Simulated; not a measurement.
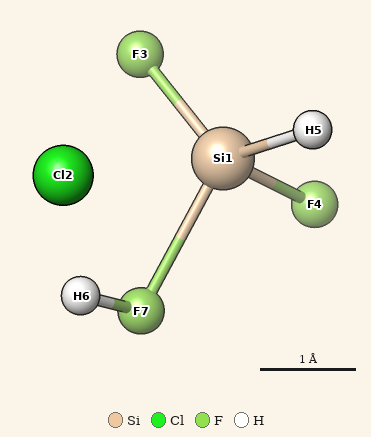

*The structure as given in the input (ball-and-stick view, seen at a tilt; atoms are numbered from 1 in the order of the input).*

Bond lengths as drawn: F–H 1.02 Å, F–Si 1.58 to 1.83 Å and H–Si 1.44 Å.

Molecular dynamics of SiH2ClF3 (part 1 of 5)

SiH2ClF3, computed with RHF/def2-SVP.

It belongs to a series of runs on one base structure; here: dynamics from the highest image of the converged band. Figures and captions count atoms from 1; the log counts them from 0 in places.

**Log**
```
Engine: dft, x86_64-unknown-linux-gnu
Functional definition: HF
  exchange = exact_x
  correlation = 0
866 factors; integrals over basis functions are off by at most 4.2e-4 eV
mean field evaluation 1: about -28502.4372 eV, gradient 3.8e1 eV
mean field evaluation 2: about -28502.4602 eV, gradient 3.8e1 eV
mean field evaluation 4: about -28505.1968 eV, gradient 2.2e0 eV
mean field evaluation 8: about -28505.2152 eV, gradient 8.5e-5 eV
mean field -28505.21520632 eV, -1047.5473373034 hartree, gradient 2.4e-5 eV, S^2 0.000000; 0 other end points of the search recorded, 0 dependent functions left out
the calculation of the forces begins
reference -28505.21520632 eV, -1047.5473373034 hartree; 30, 30 occupied and 58, 58 virtual orbitals, 866 factors
md step     0: t =     0.00 fs  T =   300.0 K  F+E_penalty+E_count = -28505.21520632 eV  E_kin = 0.193890 eV  conserved = -28505.02131632 eV  (33 SCF iters)
these checks for a lower state are left out or cut short: starts, cluster_reference, orbital_swaps, neighbouring_geometries, increment
866 factors; integrals over basis functions are off by at most 4.2e-4 eV
mean field evaluation 16: about -28505.2135 eV, gradient 3.2e-3 eV
mean field -28505.21346021 eV, -1047.5472731352 hartree, gradient 4.0e-5 eV, S^2 0.000000; 0 other end points of the search recorded, 0 dependent functions left out
the calculation of the forces begins
reference -28505.21346021 eV, -1047.5472731352 hartree; 30, 30 occupied and 58, 58 virtual orbitals, 866 factors
md step     1: t =     0.50 fs  T =   297.3 K  F+E_penalty+E_count = -28505.21346021 eV  E_kin = 0.192163 eV  conserved = -28505.02129721 eV  (34 SCF iters)
[... from here on the SCF iterations and repeated set-up lines of each step are left out, up to the last step ...]
md step     2: t =     1.00 fs  T =   290.1 K  F+E_penalty+E_count = -28505.20874255 eV  E_kin = 0.187491 eV  conserved = -28505.02125174 eV  (34 SCF iters)
md step     3: t =     1.50 fs  T =   279.4 K  F+E_penalty+E_count = -28505.20174838 eV  E_kin = 0.180560 eV  conserved = -28505.02118800 eV  (34 SCF iters)
md step     4: t =     2.00 fs  T =   266.7 K  F+E_penalty+E_count = -28505.19345679 eV  E_kin = 0.172337 eV  conserved = -28505.02111941 eV  (34 SCF iters)
md step     5: t =     2.50 fs  T =   253.5 K  F+E_penalty+E_count = -28505.18492424 eV  E_kin = 0.163863 eV  conserved = -28505.02106137 eV  (34 SCF iters)
md step     6: t =     3.00 fs  T =   241.4 K  F+E_penalty+E_count = -28505.17704856 eV  E_kin = 0.156022 eV  conserved = -28505.02102654 eV  (34 SCF iters)
md step     7: t =     3.50 fs  T =   231.1 K  F+E_penalty+E_count = -28505.17037553 eV  E_kin = 0.149355 eV  conserved = -28505.02102025 eV  (34 SCF iters)
md step     8: t =     4.00 fs  T =   222.8 K  F+E_penalty+E_count = -28505.16501257 eV  E_kin = 0.143973 eV  conserved = -28505.02103933 eV  (35 SCF iters)
md step     9: t =     4.50 fs  T =   216.0 K  F+E_penalty+E_count = -28505.16067229 eV  E_kin = 0.139598 eV  conserved = -28505.02107388 eV  (35 SCF iters)
md step    10: t =     5.00 fs  T =   210.0 K  F+E_penalty+E_count = -28505.15682017 eV  E_kin = 0.135709 eV  conserved = -28505.02111133 eV  (35 SCF iters)
md step    11: t =     5.50 fs  T =   203.8 K  F+E_penalty+E_count = -28505.15286567 eV  E_kin = 0.131725 eV  conserved = -28505.02114052 eV  (34 SCF iters)
md step    12: t =     6.00 fs  T =   196.8 K  F+E_penalty+E_count = -28505.14833345 eV  E_kin = 0.127179 eV  conserved = -28505.02115479 eV  (34 SCF iters)
md step    13: t =     6.50 fs  T =   188.5 K  F+E_penalty+E_count = -28505.14297152 eV  E_kin = 0.121819 eV  conserved = -28505.02115225 eV  (34 SCF iters)
md step    14: t =     7.00 fs  T =   178.9 K  F+E_penalty+E_count = -28505.13678623 eV  E_kin = 0.115651 eV  conserved = -28505.02113524 eV  (35 SCF iters)
md step    15: t =     7.50 fs  T =   168.5 K  F+E_penalty+E_count = -28505.13001377 eV  E_kin = 0.108906 eV  conserved = -28505.02110795 eV  (35 SCF iters)
md step    16: t =     8.00 fs  T =   157.8 K  F+E_penalty+E_count = -28505.12305406 eV  E_kin = 0.101978 eV  conserved = -28505.02107607 eV  (35 SCF iters)
md step    17: t =     8.50 fs  T =   147.5 K  F+E_penalty+E_count = -28505.11638596 eV  E_kin = 0.095341 eV  conserved = -28505.02104487 eV  (35 SCF iters)
md step    18: t =     9.00 fs  T =   138.4 K  F+E_penalty+E_count = -28505.11048484 eV  E_kin = 0.089466 eV  conserved = -28505.02101874 eV  (35 SCF iters)
md step    19: t =     9.50 fs  T =   131.1 K  F+E_penalty+E_count = -28505.10575310 eV  E_kin = 0.084752 eV  conserved = -28505.02100064 eV  (34 SCF iters)
md step    20: t =    10.00 fs  T =   126.1 K  F+E_penalty+E_count = -28505.10247069 eV  E_kin = 0.081479 eV  conserved = -28505.02099206 eV  (35 SCF iters)
md step    21: t =    10.50 fs  T =   123.4 K  F+E_penalty+E_count = -28505.10076913 eV  E_kin = 0.079776 eV  conserved = -28505.02099357 eV  (27 SCF iters)
md step    22: t =    11.00 fs  T =   123.2 K  F+E_penalty+E_count = -28505.10062622 eV  E_kin = 0.079623 eV  conserved = -28505.02100355 eV  (26 SCF iters)
md step    23: t =    11.50 fs  T =   125.1 K  F+E_penalty+E_count = -28505.10188491 eV  E_kin = 0.080865 eV  conserved = -28505.02101996 eV  (27 SCF iters)
md step    24: t =    12.00 fs  T =   128.8 K  F+E_penalty+E_count = -28505.10428644 eV  E_kin = 0.083246 eV  conserved = -28505.02103996 eV  (26 SCF iters)
md step    25: t =    12.50 fs  T =   133.8 K  F+E_penalty+E_count = -28505.10751520 eV  E_kin = 0.086455 eV  conserved = -28505.02106045 eV  (25 SCF iters)
md step    26: t =    13.00 fs  T =   139.5 K  F+E_penalty+E_count = -28505.11124647 eV  E_kin = 0.090168 eV  conserved = -28505.02107877 eV  (35 SCF iters)
md step    27: t =    13.50 fs  T =   145.6 K  F+E_penalty+E_count = -28505.11518802 eV  E_kin = 0.094095 eV  conserved = -28505.02109314 eV  (35 SCF iters)
md step    28: t =    14.00 fs  T =   151.6 K  F+E_penalty+E_count = -28505.11910782 eV  E_kin = 0.098005 eV  conserved = -28505.02110311 eV  (35 SCF iters)
md step    29: t =    14.50 fs  T =   157.4 K  F+E_penalty+E_count = -28505.12284189 eV  E_kin = 0.101733 eV  conserved = -28505.02110928 eV  (35 SCF iters)
md step    30: t =    15.00 fs  T =   162.7 K  F+E_penalty+E_count = -28505.12628275 eV  E_kin = 0.105169 eV  conserved = -28505.02111344 eV  (35 SCF iters)
md step    31: t =    15.50 fs  T =   167.5 K  F+E_penalty+E_count = -28505.12935238 eV  E_kin = 0.108235 eV  conserved = -28505.02111768 eV  (35 SCF iters)
md step    32: t =    16.00 fs  T =   171.5 K  F+E_penalty+E_count = -28505.13197075 eV  E_kin = 0.110847 eV  conserved = -28505.02112355 eV  (35 SCF iters)
md step    33: t =    16.50 fs  T =   174.7 K  F+E_penalty+E_count = -28505.13403190 eV  E_kin = 0.112900 eV  conserved = -28505.02113149 eV  (35 SCF iters)
md step    34: t =    17.00 fs  T =   176.8 K  F+E_penalty+E_count = -28505.13539742 eV  E_kin = 0.114257 eV  conserved = -28505.02114059 eV  (35 SCF iters)
md step    35: t =    17.50 fs  T =   177.6 K  F+E_penalty+E_count = -28505.13591099 eV  E_kin = 0.114762 eV  conserved = -28505.02114885 eV  (35 SCF iters)
md step    36: t =    18.00 fs  T =   176.8 K  F+E_penalty+E_count = -28505.13542991 eV  E_kin = 0.114276 eV  conserved = -28505.02115386 eV  (35 SCF iters)
md step    37: t =    18.50 fs  T =   174.4 K  F+E_penalty+E_count = -28505.13386305 eV  E_kin = 0.112709 eV  conserved = -28505.02115365 eV  (35 SCF iters)
md step    38: t =    19.00 fs  T =   170.3 K  F+E_penalty+E_count = -28505.13120221 eV  E_kin = 0.110055 eV  conserved = -28505.02114736 eV  (35 SCF iters)
md step    39: t =    19.50 fs  T =   164.6 K  F+E_penalty+E_count = -28505.12753679 eV  E_kin = 0.106401 eV  conserved = -28505.02113548 eV  (34 SCF iters)
md step    40: t =    20.00 fs  T =   157.7 K  F+E_penalty+E_count = -28505.12304729 eV  E_kin = 0.101928 eV  conserved = -28505.02111973 eV  (34 SCF iters)
md step    41: t =    20.50 fs  T =   149.9 K  F+E_penalty+E_count = -28505.11797995 eV  E_kin = 0.096878 eV  conserved = -28505.02110235 eV  (34 SCF iters)
md step    42: t =    21.00 fs  T =   141.6 K  F+E_penalty+E_count = -28505.11261084 eV  E_kin = 0.091525 eV  conserved = -28505.02108575 eV  (35 SCF iters)
md step    43: t =    21.50 fs  T =   133.3 K  F+E_penalty+E_count = -28505.10720794 eV  E_kin = 0.086136 eV  conserved = -28505.02107183 eV  (34 SCF iters)
md step    44: t =    22.00 fs  T =   125.2 K  F+E_penalty+E_count = -28505.10199991 eV  E_kin = 0.080938 eV  conserved = -28505.02106173 eV  (34 SCF iters)
md step    45: t =    22.50 fs  T =   117.7 K  F+E_penalty+E_count = -28505.09715633 eV  E_kin = 0.076101 eV  conserved = -28505.02105578 eV  (35 SCF iters)
md step    46: t =    23.00 fs  T =   111.0 K  F+E_penalty+E_count = -28505.09278074 eV  E_kin = 0.071727 eV  conserved = -28505.02105356 eV  (35 SCF iters)
md step    47: t =    23.50 fs  T =   105.0 K  F+E_penalty+E_count = -28505.08891562 eV  E_kin = 0.067861 eV  conserved = -28505.02105416 eV  (35 SCF iters)
md step    48: t =    24.00 fs  T =    99.8 K  F+E_penalty+E_count = -28505.08555667 eV  E_kin = 0.064500 eV  conserved = -28505.02105623 eV  (35 SCF iters)
md step    49: t =    24.50 fs  T =    95.3 K  F+E_penalty+E_count = -28505.08267433 eV  E_kin = 0.061616 eV  conserved = -28505.02105821 eV  (35 SCF iters)
md step    50: t =    25.00 fs  T =    91.6 K  F+E_penalty+E_count = -28505.08023922 eV  E_kin = 0.059181 eV  conserved = -28505.02105845 eV  (35 SCF iters)
md step    51: t =    25.50 fs  T =    88.5 K  F+E_penalty+E_count = -28505.07824873 eV  E_kin = 0.057193 eV  conserved = -28505.02105554 eV  (26 SCF iters)
md step    52: t =    26.00 fs  T =    86.2 K  F+E_penalty+E_count = -28505.07675015 eV  E_kin = 0.055702 eV  conserved = -28505.02104852 eV  (25 SCF iters)
md step    53: t =    26.50 fs  T =    84.8 K  F+E_penalty+E_count = -28505.07585575 eV  E_kin = 0.054818 eV  conserved = -28505.02103753 eV  (26 SCF iters)
md step    54: t =    27.00 fs  T =    84.7 K  F+E_penalty+E_count = -28505.07574300 eV  E_kin = 0.054720 eV  conserved = -28505.02102323 eV  (25 SCF iters)
md step    55: t =    27.50 fs  T =    86.1 K  F+E_penalty+E_count = -28505.07663904 eV  E_kin = 0.055631 eV  conserved = -28505.02100794 eV  (27 SCF iters)
md step    56: t =    28.00 fs  T =    89.4 K  F+E_penalty+E_count = -28505.07878583 eV  E_kin = 0.057791 eV  conserved = -28505.02099462 eV  (27 SCF iters)
md step    57: t =    28.50 fs  T =    95.0 K  F+E_penalty+E_count = -28505.08239295 eV  E_kin = 0.061407 eV  conserved = -28505.02098644 eV  (27 SCF iters)
md step    58: t =    29.00 fs  T =   103.1 K  F+E_penalty+E_count = -28505.08758772 eV  E_kin = 0.066602 eV  conserved = -28505.02098597 eV  (27 SCF iters)
md step    59: t =    29.50 fs  T =   113.5 K  F+E_penalty+E_count = -28505.09437548 eV  E_kin = 0.073381 eV  conserved = -28505.02099429 eV  (27 SCF iters)
md step    60: t =    30.00 fs  T =   126.3 K  F+E_penalty+E_count = -28505.10262283 eV  E_kin = 0.081612 eV  conserved = -28505.02101052 eV  (36 SCF iters)
md step    61: t =    30.50 fs  T =   140.9 K  F+E_penalty+E_count = -28505.11207136 eV  E_kin = 0.091039 eV  conserved = -28505.02103189 eV  (36 SCF iters)
md step    62: t =    31.00 fs  T =   156.8 K  F+E_penalty+E_count = -28505.12238108 eV  E_kin = 0.101327 eV  conserved = -28505.02105426 eV  (33 SCF iters)
md step    63: t =    31.50 fs  T =   173.5 K  F+E_penalty+E_count = -28505.13319509 eV  E_kin = 0.112122 eV  conserved = -28505.02107310 eV  (34 SCF iters)
md step    64: t =    32.00 fs  T =   190.5 K  F+E_penalty+E_count = -28505.14421129 eV  E_kin = 0.123127 eV  conserved = -28505.02108432 eV  (34 SCF iters)
md step    65: t =    32.50 fs  T =   207.6 K  F+E_penalty+E_count = -28505.15524694 eV  E_kin = 0.134162 eV  conserved = -28505.02108501 eV  (35 SCF iters)
md step    66: t =    33.00 fs  T =   224.7 K  F+E_penalty+E_count = -28505.16628477 eV  E_kin = 0.145211 eV  conserved = -28505.02107374 eV  (34 SCF iters)
md step    67: t =    33.50 fs  T =   242.1 K  F+E_penalty+E_count = -28505.17749638 eV  E_kin = 0.156446 eV  conserved = -28505.02105045 eV  (34 SCF iters)
md step    68: t =    34.00 fs  T =   260.3 K  F+E_penalty+E_count = -28505.18924448 eV  E_kin = 0.168229 eV  conserved = -28505.02101583 eV  (35 SCF iters)
md step    69: t =    34.50 fs  T =   280.2 K  F+E_penalty+E_count = -28505.20207065 eV  E_kin = 0.181099 eV  conserved = -28505.02097128 eV  (34 SCF iters)
md step    70: t =    35.00 fs  T =   302.9 K  F+E_penalty+E_count = -28505.21667447 eV  E_kin = 0.195756 eV  conserved = -28505.02091856 eV  (34 SCF iters)
md step    71: t =    35.50 fs  T =   329.6 K  F+E_penalty+E_count = -28505.23388842 eV  E_kin = 0.213028 eV  conserved = -28505.02086065 eV  (34 SCF iters)
md step    72: t =    36.00 fs  T =   361.8 K  F+E_penalty+E_count = -28505.25464154 eV  E_kin = 0.233840 eV  conserved = -28505.02080115 eV  (34 SCF iters)
md step    73: t =    36.50 fs  T =   401.0 K  F+E_penalty+E_count = -28505.27990175 eV  E_kin = 0.259152 eV  conserved = -28505.02074942 eV  (34 SCF iters)
md step    74: t =    37.00 fs  T =   448.5 K  F+E_penalty+E_count = -28505.31055612 eV  E_kin = 0.289834 eV  conserved = -28505.02072208 eV  (34 SCF iters)
md step    75: t =    37.50 fs  T =   505.1 K  F+E_penalty+E_count = -28505.34719051 eV  E_kin = 0.326445 eV  conserved = -28505.02074581 eV  (33 SCF iters)
md step    76: t =    38.00 fs  T =   570.7 K  F+E_penalty+E_count = -28505.38972724 eV  E_kin = 0.368870 eV  conserved = -28505.02085751 eV  (33 SCF iters)
md step    77: t =    38.50 fs  T =   643.4 K  F+E_penalty+E_count = -28505.43693021 eV  E_kin = 0.415835 eV  conserved = -28505.02109501 eV  (33 SCF iters)
md step    78: t =    39.00 fs  T =   718.6 K  F+E_penalty+E_count = -28505.48592415 eV  E_kin = 0.464454 eV  conserved = -28505.02146982 eV  (33 SCF iters)
md step    79: t =    39.50 fs  T =   789.4 K  F+E_penalty+E_count = -28505.53211637 eV  E_kin = 0.510192 eV  conserved = -28505.02192436 eV  (33 SCF iters)
md step    80: t =    40.00 fs  T =   847.7 K  F+E_penalty+E_count = -28505.57013406 eV  E_kin = 0.547844 eV  conserved = -28505.02229014 eV  (33 SCF iters)
md step    81: t =    40.50 fs  T =   888.1 K  F+E_penalty+E_count = -28505.59629890 eV  E_kin = 0.573989 eV  conserved = -28505.02230991 eV  (33 SCF iters)
md step    82: t =    41.00 fs  T =   913.6 K  F+E_penalty+E_count = -28505.61221949 eV  E_kin = 0.590437 eV  conserved = -28505.02178256 eV  (34 SCF iters)
md step    83: t =    41.50 fs  T =   938.4 K  F+E_penalty+E_count = -28505.62730017 eV  E_kin = 0.606485 eV  conserved = -28505.02081469 eV  (32 SCF iters)
md step    84: t =    42.00 fs  T =   985.3 K  F+E_penalty+E_count = -28505.65672084 eV  E_kin = 0.636784 eV  conserved = -28505.01993726 eV  (33 SCF iters)
md step    85: t =    42.50 fs  T =  1073.4 K  F+E_penalty+E_count = -28505.71357255 eV  E_kin = 0.693764 eV  conserved = -28505.01980829 eV  (34 SCF iters)
md step    86: t =    43.00 fs  T =  1205.2 K  F+E_penalty+E_count = -28505.79957006 eV  E_kin = 0.778927 eV  conserved = -28505.02064302 eV  (34 SCF iters)
md step    87: t =    43.50 fs  T =  1361.9 K  F+E_penalty+E_count = -28505.90218869 eV  E_kin = 0.880198 eV  conserved = -28505.02199081 eV  (32 SCF iters)
md step    88: t =    44.00 fs  T =  1513.3 K  F+E_penalty+E_count = -28506.00119557 eV  E_kin = 0.978059 eV  conserved = -28505.02313647 eV  (32 SCF iters)
md step    89: t =    44.50 fs  T =  1633.0 K  F+E_penalty+E_count = -28506.07907661 eV  E_kin = 1.055439 eV  conserved = -28505.02363741 eV  (33 SCF iters)
md step    90: t =    45.00 fs  T =  1708.7 K  F+E_penalty+E_count = -28506.12780505 eV  E_kin = 1.104325 eV  conserved = -28505.02347994 eV  (32 SCF iters)
md step    91: t =    45.50 fs  T =  1743.0 K  F+E_penalty+E_count = -28506.14940079 eV  E_kin = 1.126494 eV  conserved = -28505.02290638 eV  (33 SCF iters)
md step    92: t =    46.00 fs  T =  1749.0 K  F+E_penalty+E_count = -28506.15254020 eV  E_kin = 1.130349 eV  conserved = -28505.02219083 eV  (23 SCF iters)
md step    93: t =    46.50 fs  T =  1743.6 K  F+E_penalty+E_count = -28506.14841619 eV  E_kin = 1.126886 eV  conserved = -28505.02153055 eV  (23 SCF iters)
md step    94: t =    47.00 fs  T =  1743.1 K  F+E_penalty+E_count = -28506.14764524 eV  E_kin = 1.126574 eV  conserved = -28505.02107169 eV  (24 SCF iters)
md step    95: t =    47.50 fs  T =  1760.1 K  F+E_penalty+E_count = -28506.15830896 eV  E_kin = 1.137532 eV  conserved = -28505.02077687 eV  (34 SCF iters)
md step    96: t =    48.00 fs  T =  1802.1 K  F+E_penalty+E_count = -28506.18538779 eV  E_kin = 1.164691 eV  conserved = -28505.02069700 eV  (34 SCF iters)
md step    97: t =    48.50 fs  T =  1871.4 K  F+E_penalty+E_count = -28506.23033180 eV  E_kin = 1.209500 eV  conserved = -28505.02083209 eV  (34 SCF iters)
md step    98: t =    49.00 fs  T =  1964.8 K  F+E_penalty+E_count = -28506.29105052 eV  E_kin = 1.269871 eV  conserved = -28505.02117975 eV  (34 SCF iters)
md step    99: t =    49.50 fs  T =  2073.7 K  F+E_penalty+E_count = -28506.36197110 eV  E_kin = 1.340246 eV  conserved = -28505.02172526 eV  (34 SCF iters)
md step   100: t =    50.00 fs  T =  2184.6 K  F+E_penalty+E_count = -28506.43432968 eV  E_kin = 1.411908 eV  conserved = -28505.02242135 eV  (34 SCF iters)
md step   101: t =    50.50 fs  T =  2280.5 K  F+E_penalty+E_count = -28506.49703737 eV  E_kin = 1.473887 eV  conserved = -28505.02314990 eV  (34 SCF iters)
md step   102: t =    51.00 fs  T =  2344.0 K  F+E_penalty+E_count = -28506.53864718 eV  E_kin = 1.514955 eV  conserved = -28505.02369216 eV  (33 SCF iters)
md step   103: t =    51.50 fs  T =  2362.7 K  F+E_penalty+E_count = -28506.55079197 eV  E_kin = 1.527041 eV  conserved = -28505.02375069 eV  (33 SCF iters)
md step   104: t =    52.00 fs  T =  2335.6 K  F+E_penalty+E_count = -28506.53260676 eV  E_kin = 1.509511 eV  conserved = -28505.02309562 eV  (33 SCF iters)
md step   105: t =    52.50 fs  T =  2277.7 K  F+E_penalty+E_count = -28506.49389389 eV  E_kin = 1.472072 eV  conserved = -28505.02182187 eV  (33 SCF iters)
md step   106: t =    53.00 fs  T =  2217.1 K  F+E_penalty+E_count = -28506.45338821 eV  E_kin = 1.432885 eV  conserved = -28505.02050332 eV  (33 SCF iters)
md step   107: t =    53.50 fs  T =  2182.2 K  F+E_penalty+E_count = -28506.43026440 eV  E_kin = 1.410347 eV  conserved = -28505.01991743 eV  (33 SCF iters)
md step   108: t =    54.00 fs  T =  2185.8 K  F+E_penalty+E_count = -28506.43306384 eV  E_kin = 1.412652 eV  conserved = -28505.02041185 eV  (33 SCF iters)
md step   109: t =    54.50 fs  T =  2217.6 K  F+E_penalty+E_count = -28506.45479628 eV  E_kin = 1.433216 eV  conserved = -28505.02158042 eV  (22 SCF iters)
md step   110: t =    55.00 fs  T =  2252.7 K  F+E_penalty+E_count = -28506.47859654 eV  E_kin = 1.455944 eV  conserved = -28505.02265303 eV  (32 SCF iters)
md step   111: t =    55.50 fs  T =  2267.6 K  F+E_penalty+E_count = -28506.48868798 eV  E_kin = 1.465573 eV  conserved = -28505.02311540 eV  (32 SCF iters)
md step   112: t =    56.00 fs  T =  2251.5 K  F+E_penalty+E_count = -28506.47807215 eV  E_kin = 1.455148 eV  conserved = -28505.02292409 eV  (32 SCF iters)
md step   113: t =    56.50 fs  T =  2208.3 K  F+E_penalty+E_count = -28506.44953570 eV  E_kin = 1.427210 eV  conserved = -28505.02232601 eV  (32 SCF iters)
md step   114: t =    57.00 fs  T =  2151.7 K  F+E_penalty+E_count = -28506.41223190 eV  E_kin = 1.390622 eV  conserved = -28505.02161009 eV  (32 SCF iters)
md step   115: t =    57.50 fs  T =  2098.7 K  F+E_penalty+E_count = -28506.37738313 eV  E_kin = 1.356410 eV  conserved = -28505.02097294 eV  (32 SCF iters)
md step   116: t =    58.00 fs  T =  2065.0 K  F+E_penalty+E_count = -28506.35513080 eV  E_kin = 1.334609 eV  conserved = -28505.02052149 eV  (32 SCF iters)
md step   117: t =    58.50 fs  T =  2061.8 K  F+E_penalty+E_count = -28506.35280611 eV  E_kin = 1.332519 eV  conserved = -28505.02028715 eV  (33 SCF iters)
md step   118: t =    59.00 fs  T =  2095.0 K  F+E_penalty+E_count = -28506.37425678 eV  E_kin = 1.353980 eV  conserved = -28505.02027702 eV  (33 SCF iters)
md step   119: t =    59.50 fs  T =  2164.9 K  F+E_penalty+E_count = -28506.41965450 eV  E_kin = 1.399163 eV  conserved = -28505.02049151 eV  (33 SCF iters)
```

Cost: the run behind this (7 atoms in its input) took 59 s on 2 threads of AMD EPYC 9R45 (Zen 5), with a peak memory of 0.18 GiB. Launch command: `dft run input.yaml --threads 2 --pin off --max-ram 3072MiB --backend cpu --events-out ev --progress --plain --runs-dir out`. The host was shared, and the program was a development build.
